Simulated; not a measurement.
## Electronic structure of HOPTe (SMILES OP=[Te]) in real space

```xyz
4

O    -1.1285    3.9997    1.1238
P    -0.8897    2.3615    1.4034
Te   -0.7931    2.0833    3.6909
H    -1.1714    4.1313    0.1516
```

Geometry: PBE-D3(BJ)/def2-SVP; core potentials replace the inner electrons of Te.

Computed with an electronic-structure code, isolated molecule in a Gaussian basis; Kohn-Sham density functional theory, functional PBE0.

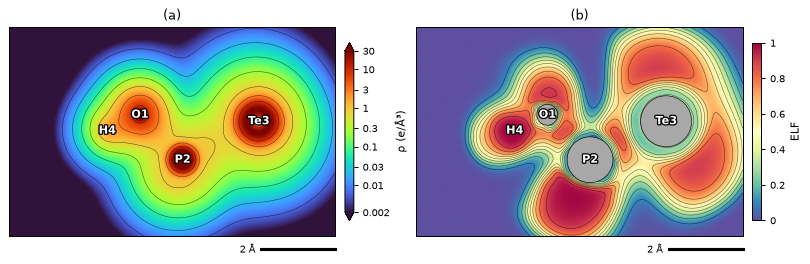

Figure 1. (a) electron density; (b) electron localisation function on the molecular plane. Grey discs cover the atomic cores in the ELF map.

Describe what can be read from this map.

Atoms in the plane: O, P, Te and H.
P–O (1.68 Å): ρ is about 1.3 e/Å³ halfway; the ELF peaks at about 0.85 between the atoms: a polar covalent bond.
Te–P (2.31 Å): the density is about 0.77 e/Å³ at the midpoint; the ELF peaks at about 0.85 between the atoms: a covalent bond.
O–H (0.98 Å): the density is about 3.6 e/Å³ at the midpoint; the ELF climbs to about 1 towards the hydrogen, as it does in any bond to H (a covalent bond by its length).
The ELF also peaks beside P2, Te3 and O1, away from the bonds: lone-pair regions.

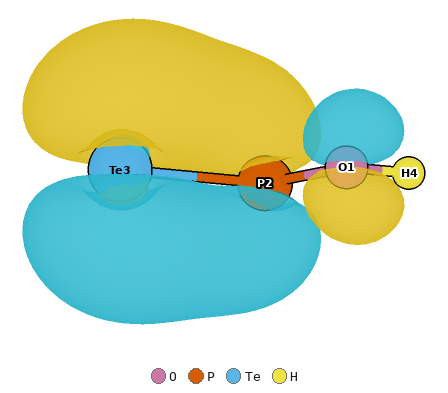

Figure 2. The HOMO−1 at ±0.08 Å⁻³ᐟ² (yellow and cyan are the two phases), seen from one side.

Describe this orbital and give its energy.

It lies mainly on Te3 (about 60 %), P2 (about 30 %) and O1 (about 10 %); it changes sign across the molecular plane (π type); π-bonding across P2–Te3; π-antibonding (a node) across O1–P2. Its energy is −7.30 eV.

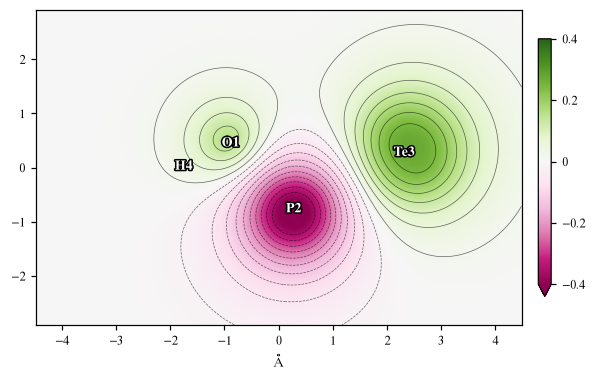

Figure 3. The LUMO on a plane 0.8 Å above the molecular plane (values in Å⁻³ᐟ²; the overall sign is arbitrary).

Describe this orbital and give its energy.

Its weight (Hirshfeld) is mainly on P2 (about 50 %), Te3 (about 40 %) and O1 (about 10 %); it changes sign across the molecular plane (π type); π-antibonding (a node) across P2–Te3. Its energy is −3.32 eV.

The run behind this (4 atoms in its input) needed 5.7 s of wall time on one thread of Arm Neoverse V1. The command was `dft run input.yaml --threads 1 --pin off --max-ram 2610MiB --events-out events.jsonl --progress --plain --runs-dir runs`. The host was shared with other jobs. The program was a development build.
